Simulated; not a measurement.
# Emission and its phonon sideband

A model of a colour centre with displaced harmonic modes; the modes are chosen for illustration and stand for no material. The left panel shows three vibrations and how strongly an electronic transition excites each, the right one the spectrum that follows at 4 K. The transition without any vibration lies at 11.977 eV (dashed).

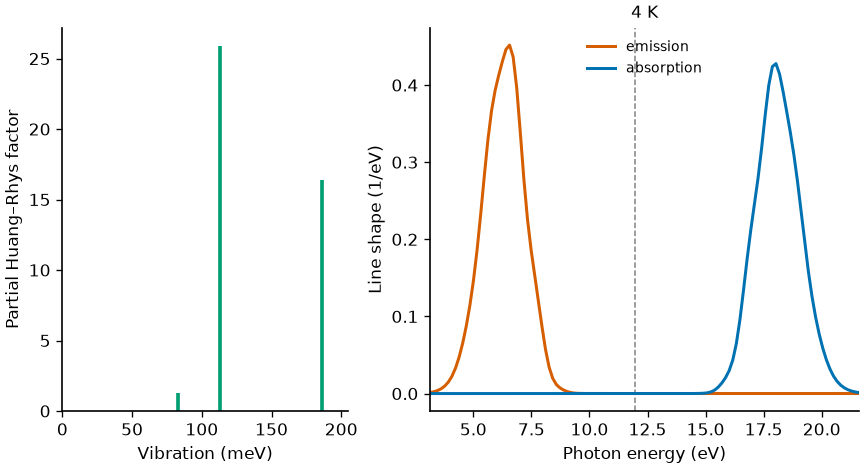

The Huang–Rhys factors add up to 43.55, the mean number of quanta that the transition leaves behind at low temperature. The mode at 186.4 meV carries the largest part of the relaxation energy, which is 6.10 eV in all. At absolute zero the zero-phonon line has a share exp(−43.55) = 1.2 × 10⁻¹⁹ of the line shape, before the factor of the photon energy that emission and absorption add, so the spectrum is all sideband. Emission peaks at 6.560 eV and absorption at 18.030 eV, on either side of the zero-phonon line.

Values given without a source come from calculations.

The run (sum-sidebands (post-processing)) took 2.9 s on 1 thread of Arm Neoverse N1, shared host.
